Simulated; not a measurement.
# FH5O3SiTi: molecular dynamics

The plan is to follow the molecule's vibrations and see whether its bonds hold. The start is relaxed first. Runs: 250 steps of 0.5 fs at constant energy, with velocities drawn for 1000 K; 250 steps of 1 fs under a Langevin thermostat at 300 K.

Method: RKS PBE/def2-SVP.

## Step 1: Starting point

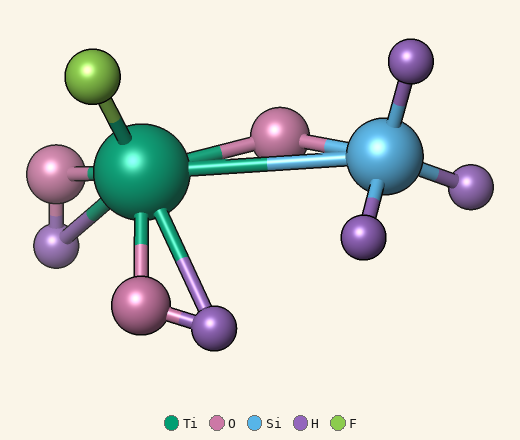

The starting structure, seen from a chosen angle (titanium teal, oxygen pink, silicon blue, hydrogen purple, fluorine green).

Coordinates:

```xyz
11

Ti    0.0000    0.0000    0.0000
O     0.0000    0.0000    1.9200
Si   -1.3147   -0.4067    2.8836
H    -2.2390   -1.2403    2.1204
H    -0.8506   -1.1432    4.0557
H    -1.9987    0.8095    3.3133
O     1.8106    0.0000   -0.6394
H     2.1269   -0.9521   -0.7560
F    -0.8619    1.4933   -0.6094
O    -0.9043   -1.5667   -0.6394
H    -1.3590   -2.0324    0.1330
```

## Step 2: Relaxing the start

Input file input.yaml:

```yaml
crystal:
  periodic: [false, false, false]
  atoms:
    - { symbol: Ti, position_ang: [0.0, 0.0, 0.0] }
    - { symbol: O, position_ang: [0.0, 0.0, 1.92] }
    - { symbol: Si, position_ang: [-1.3147, -0.4067, 2.8836] }
    - { symbol: H, position_ang: [-2.239, -1.2403, 2.1204] }
    - { symbol: H, position_ang: [-0.8506, -1.1432, 4.0557] }
    - { symbol: H, position_ang: [-1.9987, 0.8095, 3.3133] }
    - { symbol: O, position_ang: [1.8106, 0.0, -0.6394] }
    - { symbol: H, position_ang: [2.1269, -0.9521, -0.756] }
    - { symbol: F, position_ang: [-0.8619, 1.4933, -0.6094] }
    - { symbol: O, position_ang: [-0.9043, -1.5667, -0.6394] }
    - { symbol: H, position_ang: [-1.359, -2.0324, 0.133] }
basis:
  gaussian: { orbitals: def2-SVP }
hamiltonian:
  xc: pbe
relax:
  f_tol: 0.02
  max_steps: 40
output:
  orbitals: {}
```

Started as:

```bash
> dft run input.yaml --threads 4 --pin off --max-ram 5120MiB --backend cpu --events-out ev --progress --plain --runs-dir out
```

Output (excerpt; [...] marks lines left out):

```text
Warning: RAYON_NUM_THREADS=4 ignored (pool sized by the plan → 4); use --threads N
[...]
Functional definition: PBE
[...]
1443 factors; their error is unknown
[...]
mean field -39907.75719736 eV, -1466.5830265538 hartree, gradient 5.8e-6 eV, S^2 0.000000; 0 other end points of the search recorded, 0 dependent functions left out
[...]
reference -39907.75729235 eV, -1466.5830300444 hartree; 37, 37 occupied and 93, 93 virtual orbitals, 1443 factors
relax step   1: F+E_penalty+E_count = -39907.75719736 eV  Δ(F+E_penalty+E_count) = +0.000e0 eV  max|allowed force component| = 2.476e0 eV/Å  Δτ_max = 0.0000 Å  (53 SCF iters, accepted)
[...]
relax step   4: F+E_penalty+E_count = -39908.48066868 eV  Δ(F+E_penalty+E_count) = -5.327e-2 eV  max|allowed force component| = 4.953e-1 eV/Å  Δτ_max = 0.1582 Å  (37 SCF iters, accepted)
[...]
relax step   7: F+E_penalty+E_count = -39908.51954849 eV  Δ(F+E_penalty+E_count) = -4.989e-3 eV  max|allowed force component| = 6.151e-2 eV/Å  Δτ_max = 0.0740 Å  (32 SCF iters, accepted)
[...]
relax step  10: F+E_penalty+E_count = -39908.54005068 eV  Δ(F+E_penalty+E_count) = -3.060e-3 eV  max|allowed force component| = 1.441e-1 eV/Å  Δτ_max = 0.1003 Å  (31 SCF iters, accepted)
[...]
relax step  12: F+E_penalty+E_count = -39908.50930834 eV  Δ(F+E_penalty+E_count) = +3.490e-2 eV  max|allowed force component| = 1.120e0 eV/Å  Δτ_max = 0.1958 Å  (36 SCF iters, rejected (line search))
[...]
relax step  13: F+E_penalty+E_count = -39908.55532149 eV  Δ(F+E_penalty+E_count) = -1.111e-2 eV  max|allowed force component| = 4.319e-2 eV/Å  Δτ_max = 0.0979 Å  (31 SCF iters, accepted)
[...]
1443 factors; their error is unknown
```

## Step 3: The output, continued: start relaxed

Output, continued:

```text
mean field -39908.55877588 eV, -1466.6124840207 hartree, gradient 5.7e-6 eV, S^2 0.000000; 0 other end points of the search recorded, 0 dependent functions left out
the calculation of the forces begins
reference -39908.55887507 eV, -1466.6124876662 hartree; 37, 37 occupied and 93, 93 virtual orbitals, 1443 factors
relax step  14: F+E_penalty+E_count = -39908.55877588 eV  Δ(F+E_penalty+E_count) = -3.454e-3 eV  max|allowed force component| = 1.934e-2 eV/Å  Δτ_max = 0.0835 Å  (31 SCF iters, accepted)
these checks for a lower state are left out or cut short: starts, cluster_reference, orbital_swaps, neighbouring_geometries, increment
1443 factors; their error is unknown
mean field -39908.55833792 eV, -1466.6124679261 hartree, gradient 2.0e-5 eV, S^2 0.000000; 0 other end points of the search recorded, 0 dependent functions left out
the calculation of the forces begins
reference -39908.55843709 eV, -1466.6124715705 hartree; 37, 37 occupied and 93, 93 virtual orbitals, 1443 factors
relax step  15: F+E_penalty+E_count = -39908.55833792 eV  Δ(F+E_penalty+E_count) = +4.380e-4 eV  max|allowed force component| = 3.495e-1 eV/Å  Δτ_max = 0.1463 Å  (37 SCF iters, rejected (line search))
these checks for a lower state are left out or cut short: starts, cluster_reference, orbital_swaps, neighbouring_geometries, increment
1443 factors; their error is unknown
mean field -39908.56023879 eV, -1466.6125377820 hartree, gradient 1.6e-5 eV, S^2 0.000000; 0 other end points of the search recorded, 0 dependent functions left out
the calculation of the forces begins
reference -39908.56033806 eV, -1466.6125414300 hartree; 37, 37 occupied and 93, 93 virtual orbitals, 1443 factors
relax step  16: F+E_penalty+E_count = -39908.56023879 eV  Δ(F+E_penalty+E_count) = -1.463e-3 eV  max|allowed force component| = 1.124e-1 eV/Å  Δτ_max = 0.0718 Å  (31 SCF iters, accepted)
these checks for a lower state are left out or cut short: starts, cluster_reference, orbital_swaps, neighbouring_geometries, increment
1443 factors; their error is unknown
mean field evaluation 128: about -39908.6259 eV, gradient 1.1e-1 eV
mean field -39908.56102013 eV, -1466.6125664955 hartree, gradient 2.4e-5 eV, S^2 0.000000; 0 other end points of the search recorded, 0 dependent functions left out
the calculation of the forces begins
reference -39908.56111936 eV, -1466.6125701420 hartree; 37, 37 occupied and 93, 93 virtual orbitals, 1443 factors
relax step  17: F+E_penalty+E_count = -39908.56102013 eV  Δ(F+E_penalty+E_count) = -7.813e-4 eV  max|allowed force component| = 7.429e-2 eV/Å  Δτ_max = 0.0725 Å  (31 SCF iters, accepted)
these checks for a lower state are left out or cut short: starts, cluster_reference, orbital_swaps, neighbouring_geometries, increment
1443 factors; their error is unknown
mean field -39908.56384378 eV, -1466.6126702628 hartree, gradient 2.1e-5 eV, S^2 0.000000; 0 other end points of the search recorded, 0 dependent functions left out
the calculation of the forces begins
reference -39908.56394298 eV, -1466.6126739083 hartree; 37, 37 occupied and 93, 93 virtual orbitals, 1443 factors
relax step  18: F+E_penalty+E_count = -39908.56384378 eV  Δ(F+E_penalty+E_count) = -2.824e-3 eV  max|allowed force component| = 3.234e-2 eV/Å  Δτ_max = 0.0489 Å  (31 SCF iters, accepted)
these checks for a lower state are left out or cut short: starts, cluster_reference, orbital_swaps, neighbouring_geometries, increment
1443 factors; their error is unknown
mean field -39908.56447555 eV, -1466.6126934800 hartree, gradient 2.2e-5 eV, S^2 0.000000; 0 other end points of the search recorded, 0 dependent functions left out
the calculation of the forces begins
reference -39908.56457471 eV, -1466.6126971241 hartree; 37, 37 occupied and 93, 93 virtual orbitals, 1443 factors
relax step  19: F+E_penalty+E_count = -39908.56447555 eV  Δ(F+E_penalty+E_count) = -6.318e-4 eV  max|allowed force component| = 3.349e-2 eV/Å  Δτ_max = 0.0405 Å  (31 SCF iters, accepted)
these checks for a lower state are left out or cut short: starts, cluster_reference, orbital_swaps, neighbouring_geometries, increment
1443 factors; their error is unknown
mean field -39908.56482586 eV, -1466.6127063535 hartree, gradient 1.9e-5 eV, S^2 0.000000; 0 other end points of the search recorded, 0 dependent functions left out
the calculation of the forces begins
reference -39908.56492496 eV, -1466.6127099955 hartree; 37, 37 occupied and 93, 93 virtual orbitals, 1443 factors
relax step  20: F+E_penalty+E_count = -39908.56482586 eV  Δ(F+E_penalty+E_count) = -3.503e-4 eV  max|allowed force component| = 3.028e-2 eV/Å  Δτ_max = 0.0399 Å  (31 SCF iters, accepted)
these checks for a lower state are left out or cut short: starts, cluster_reference, orbital_swaps, neighbouring_geometries, increment
1443 factors; their error is unknown
mean field evaluation 160: about -39908.5651 eV, gradient 1.8e-5 eV
mean field -39908.56511317 eV, -1466.6127169122 hartree, gradient 1.8e-5 eV, S^2 0.000000; 0 other end points of the search recorded, 0 dependent functions left out
the calculation of the forces begins
reference -39908.56521223 eV, -1466.6127205525 hartree; 37, 37 occupied and 93, 93 virtual orbitals, 1443 factors
relax step  21: F+E_penalty+E_count = -39908.56511317 eV  Δ(F+E_penalty+E_count) = -2.873e-4 eV  max|allowed force component| = 3.499e-2 eV/Å  Δτ_max = 0.0310 Å  (31 SCF iters, accepted)
these checks for a lower state are left out or cut short: starts, cluster_reference, orbital_swaps, neighbouring_geometries, increment
1443 factors; their error is unknown
mean field -39908.56523095 eV, -1466.6127212403 hartree, gradient 1.9e-5 eV, S^2 0.000000; 0 other end points of the search recorded, 0 dependent functions left out
the calculation of the forces begins
reference -39908.56532997 eV, -1466.6127248794 hartree; 37, 37 occupied and 93, 93 virtual orbitals, 1443 factors
relax step  22: F+E_penalty+E_count = -39908.56523095 eV  Δ(F+E_penalty+E_count) = -1.178e-4 eV  max|allowed force component| = 3.356e-2 eV/Å  Δτ_max = 0.0225 Å  (31 SCF iters, accepted)
these checks for a lower state are left out or cut short: starts, cluster_reference, orbital_swaps, neighbouring_geometries, increment
1443 factors; their error is unknown
mean field -39908.56529716 eV, -1466.6127236735 hartree, gradient 1.9e-5 eV, S^2 0.000000; 0 other end points of the search recorded, 0 dependent functions left out
the calculation of the forces begins
reference -39908.56539616 eV, -1466.6127273116 hartree; 37, 37 occupied and 93, 93 virtual orbitals, 1443 factors
relax step  23: F+E_penalty+E_count = -39908.56529716 eV  Δ(F+E_penalty+E_count) = -6.621e-5 eV  max|allowed force component| = 1.980e-2 eV/Å  Δτ_max = 0.0148 Å  (31 SCF iters, accepted)
1443 factors; their error is unknown
mean field evaluation 192: about -39908.5653 eV, gradient 8.5e-3 eV
mean field -39908.56529716 eV, -1466.6127236735 hartree, gradient 1.9e-5 eV, S^2 0.000000; 1 other end points of the search recorded, 0 dependent functions left out
the calculation of the forces begins
reference -39908.56539616 eV, -1466.6127273116 hartree; 37, 37 occupied and 93, 93 virtual orbitals, 1443 factors
Total energy: -39908.56539616 eV, -1466.6127273116 hartree
Atom 0 at    -0.174018    -0.155433    -0.106543 Å, force     0.019802    -0.006590     0.000918 eV/Å
Atom 1 at    -0.973321    -0.423578     1.481221 Å, force    -0.008828     0.006073     0.017787 eV/Å
Atom 2 at    -1.336726    -0.355494     3.119575 Å, force     0.012038    -0.000074    -0.004960 eV/Å
Atom 3 at    -2.445307    -1.327576     3.416987 Å, force    -0.002607    -0.005094    -0.001916 eV/Å
Atom 4 at    -0.126916    -0.723838     3.935452 Å, force    -0.004112    -0.000190    -0.005934 eV/Å
Atom 5 at    -1.783486     1.032157     3.487520 Å, force    -0.002153     0.003544     0.002393 eV/Å
Atom 6 at     1.611242    -0.228574     0.089552 Å, force    -0.001351    -0.003610    -0.010210 eV/Å
Atom 7 at     2.254600    -0.747016    -0.424957 Å, force    -0.010855     0.005711     0.008154 eV/Å
Atom 8 at    -0.608644     1.441255    -0.732148 Å, force    -0.001152     0.006057    -0.001353 eV/Å
Atom 9 at    -0.698959    -1.398739    -1.282808 Å, force    -0.001624    -0.007671    -0.005409 eV/Å
Atom 10 at    -1.309164    -2.151765    -1.202050 Å, force     0.000843     0.001845     0.000530 eV/Å
Dipole moment:     0.029518    -0.585121     0.047444 e Å
```

Wall time 50 s (4 threads of Arm Neoverse V1, shared host); peak memory 0.21 GiB.

Relaxation path:

```
step  energy from step 1 (eV)  largest force component (eV/Å)
   1                   0.0000                          2.4758
   2                  -0.5740                          0.9464
   3                  -0.6702                          0.2915
   4                  -0.7235                          0.4953
   5                  -0.7479                          0.1789
   6                  -0.7574                          0.0720
   7                  -0.7624                          0.0615
   8                  -0.7693                          0.3453
   9                  -0.7798                          0.0486
  10                  -0.7829                          0.1441
  11                  -0.7870                          0.1973
 12x                  -0.7521                          1.1199
  13                  -0.7981                          0.0432
  14                  -0.8016                          0.0193
 15x                  -0.8011                          0.3495
  16                  -0.8030                          0.1124
  17                  -0.8038                          0.0743
  18                  -0.8066                          0.0323
  19                  -0.8073                          0.0335
  20                  -0.8076                          0.0303
  21                  -0.8079                          0.0350
  22                  -0.8080                          0.0336
  23                  -0.8081                          0.0198
```

Step 1 is the start. 2 steps were tried and not accepted (marked x).

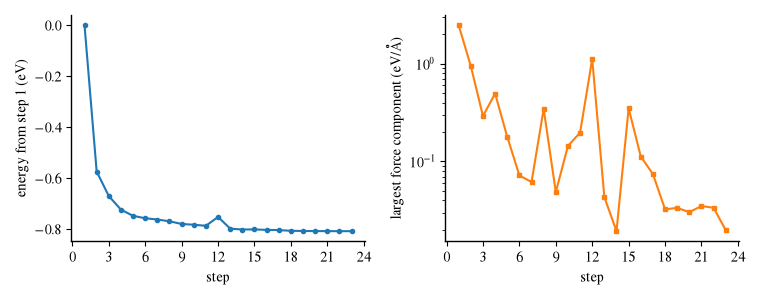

How energy and force went from step to step.

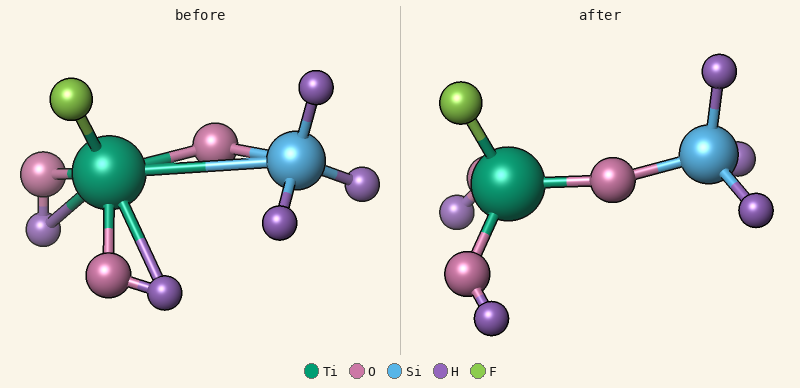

The structure before (left) and after (right), drawn at the same scale.

After: Bond lengths: Ti1–O2 1.798 Å, O2–Si3 1.680 Å, Si3–H4 1.504 Å, Si3–H5 1.505 Å, Si3–H6 1.504 Å, Ti1–O7 1.797 Å, O7–H8 0.973 Å, Ti1–F9 1.769 Å, Ti1–O10 1.790 Å, O10–H11 0.973 Å. Angles (14 of 15 angles, heavy atoms first): Ti1–O2–Si3 162.1°, O2–Ti1–O7 109.8°, O2–Ti1–F9 109.7°, O2–Ti1–O10 110.3°, O7–Ti1–F9 108.6°, O7–Ti1–O10 109.6°, F9–Ti1–O10 108.8°, O2–Si3–H4 109.0°, O2–Si3–H5 110.2°, O2–Si3–H6 109.9°, Ti1–O7–H8 128.4°, Ti1–O10–H11 131.8°, H4–Si3–H5 109.1°, H4–Si3–H6 109.2°.

Pairs that crossed the distance rule for bonds on the way: moved apart Ti1–Si3.

## Step 4: Run 1

250 steps of 0.5 fs at constant energy, with velocities drawn for 1000 K, from the relaxed start.

Input file input.yaml:

```yaml
crystal:
  periodic: [false, false, false]
  atoms:
    - { symbol: Ti, position_ang: [-0.174018, -0.155433, -0.106543] }
    - { symbol: O, position_ang: [-0.973321, -0.423578, 1.481221] }
    - { symbol: Si, position_ang: [-1.336726, -0.355494, 3.119575] }
    - { symbol: H, position_ang: [-2.445307, -1.327576, 3.416987] }
    - { symbol: H, position_ang: [-0.126916, -0.723838, 3.935452] }
    - { symbol: H, position_ang: [-1.783486, 1.032157, 3.48752] }
    - { symbol: O, position_ang: [1.611242, -0.228574, 0.089552] }
    - { symbol: H, position_ang: [2.2546, -0.747016, -0.424957] }
    - { symbol: F, position_ang: [-0.608644, 1.441255, -0.732148] }
    - { symbol: O, position_ang: [-0.698959, -1.398739, -1.282808] }
    - { symbol: H, position_ang: [-1.309164, -2.151765, -1.20205] }
basis:
  gaussian: { orbitals: def2-SVP }
hamiltonian:
  xc: pbe
md:
  timestep: 0.5
  n_steps: 250
  ensemble: nve
  temperature: 1000.0
  initial_velocities: maxwell_boltzmann
  seed: 737987
```

Started as:

```bash
> dft run input.yaml --threads 4 --pin off --max-ram 5120MiB --backend cpu --events-out ev --progress --plain --runs-dir out
```

Output (excerpt; [...] marks lines left out):

```text
Warning: RAYON_NUM_THREADS=4 ignored (pool sized by the plan → 4); use --threads N
[...]
[... 1 set-up line as earlier in the session ...]
[...]
1443 factors; their error is unknown
[...]
mean field -39908.56530092 eV, -1466.6127238116 hartree, gradient 3.4e-5 eV, S^2 0.000000; 0 other end points of the search recorded, 0 dependent functions left out
[...]
reference -39908.56539993 eV, -1466.6127274503 hartree; 37, 37 occupied and 93, 93 virtual orbitals, 1443 factors
md step     0: t =     0.00 fs  T =  1000.0 K  F+E_penalty+E_count = -39908.56530092 eV  E_kin = 1.163340 eV  conserved = -39907.40196093 eV  (32 SCF iters)
[...]
md step    18: t =     9.00 fs  T =   679.0 K  F+E_penalty+E_count = -39908.19148653 eV  E_kin = 0.789940 eV  conserved = -39907.40154623 eV  (32 SCF iters)
[...]
md step    36: t =    18.00 fs  T =   577.1 K  F+E_penalty+E_count = -39908.07234789 eV  E_kin = 0.671387 eV  conserved = -39907.40096135 eV  (33 SCF iters)
[...]
md step    54: t =    27.00 fs  T =   390.2 K  F+E_penalty+E_count = -39907.85444890 eV  E_kin = 0.453978 eV  conserved = -39907.40047121 eV  (32 SCF iters)
[...]
md step    72: t =    36.00 fs  T =   454.4 K  F+E_penalty+E_count = -39907.92949635 eV  E_kin = 0.528636 eV  conserved = -39907.40086017 eV  (33 SCF iters)
md step    73: t =    36.50 fs  T =   445.8 K  F+E_penalty+E_count = -39907.91916737 eV  E_kin = 0.518654 eV  conserved = -39907.40051335 eV  (33 SCF iters)
md step    74: t =    37.00 fs  T =   419.9 K  F+E_penalty+E_count = -39907.88729456 eV  E_kin = 0.488460 eV  conserved = -39907.39883429 eV  (33 SCF iters)
```

## Step 5: The output, continued: dynamics from the start

Output, continued (excerpt; [...] marks lines left out):

```text
md step    75: t =    37.50 fs  T =   398.5 K  F+E_penalty+E_count = -39907.86043734 eV  E_kin = 0.463552 eV  conserved = -39907.39688553 eV  (33 SCF iters)
[...]
md step    99: t =    49.50 fs  T =   584.5 K  F+E_penalty+E_count = -39908.07925450 eV  E_kin = 0.679978 eV  conserved = -39907.39927692 eV  (32 SCF iters)
[...]
md step   123: t =    61.50 fs  T =   582.4 K  F+E_penalty+E_count = -39908.07672092 eV  E_kin = 0.677551 eV  conserved = -39907.39916980 eV  (32 SCF iters)
[...]
md step   147: t =    73.50 fs  T =   517.7 K  F+E_penalty+E_count = -39907.99932792 eV  E_kin = 0.602228 eV  conserved = -39907.39709975 eV  (32 SCF iters)
[...]
md step   171: t =    85.50 fs  T =   637.8 K  F+E_penalty+E_count = -39908.14272890 eV  E_kin = 0.741923 eV  conserved = -39907.40080616 eV  (32 SCF iters)
md step   172: t =    86.00 fs  T =   628.1 K  F+E_penalty+E_count = -39908.13061156 eV  E_kin = 0.730685 eV  conserved = -39907.39992623 eV  (32 SCF iters)
```

## Step 6: The log goes on: dynamics from the start

Output, continued (excerpt; [...] marks lines left out):

```text
md step   173: t =    86.50 fs  T =   605.0 K  F+E_penalty+E_count = -39908.10275578 eV  E_kin = 0.703766 eV  conserved = -39907.39898942 eV  (32 SCF iters)
[...]
md step   192: t =    96.00 fs  T =   532.3 K  F+E_penalty+E_count = -39908.01673806 eV  E_kin = 0.619262 eV  conserved = -39907.39747618 eV  (33 SCF iters)
[...]
md step   211: t =   105.50 fs  T =   448.6 K  F+E_penalty+E_count = -39907.91866995 eV  E_kin = 0.521911 eV  conserved = -39907.39675883 eV  (34 SCF iters)
[...]
md step   230: t =   115.00 fs  T =   434.4 K  F+E_penalty+E_count = -39907.90266046 eV  E_kin = 0.505299 eV  conserved = -39907.39736192 eV  (33 SCF iters)
[...]
md step   249: t =   124.50 fs  T =   467.3 K  F+E_penalty+E_count = -39907.94204985 eV  E_kin = 0.543672 eV  conserved = -39907.39837787 eV  (32 SCF iters)
[...]
Atom 1 at    -1.255878    -0.104664     1.357976 Å, force     0.549473     0.096993    -0.548256 eV/Å
Atom 2 at    -1.137286    -0.496821     2.977326 Å, force    -0.199679     0.425184    -0.014894 eV/Å
Atom 3 at    -2.545696    -0.736821     3.381958 Å, force    -0.237156    -0.181178     0.398528 eV/Å
Atom 4 at    -0.333096    -1.759765     3.079918 Å, force     0.157795    -0.006458     0.281802 eV/Å
Atom 5 at    -0.595528     0.697938     3.750103 Å, force     0.065627    -0.415188    -0.043295 eV/Å
Atom 6 at     1.601026    -0.240715     0.453903 Å, force    -1.481298    -2.726787    -0.147117 eV/Å
Atom 7 at     1.470436    -1.286089     0.543363 Å, force     1.067378     2.352413    -0.039318 eV/Å
Atom 8 at    -0.674130     1.330795    -0.957235 Å, force     0.068511     1.075579    -0.624569 eV/Å
Atom 9 at    -0.677690    -1.455946    -1.043612 Å, force    -0.090900    -1.308964    -0.696811 eV/Å
Atom 10 at    -1.322458    -2.179457    -1.137403 Å, force     0.063770     0.165391     0.024415 eV/Å
Dipole moment:    -0.140753    -0.668244     0.104033 e Å
```

Wall time 8.6 min (4 threads of Arm Neoverse V1, shared host); peak memory 0.21 GiB.

(Continued in part 2 of 2.)
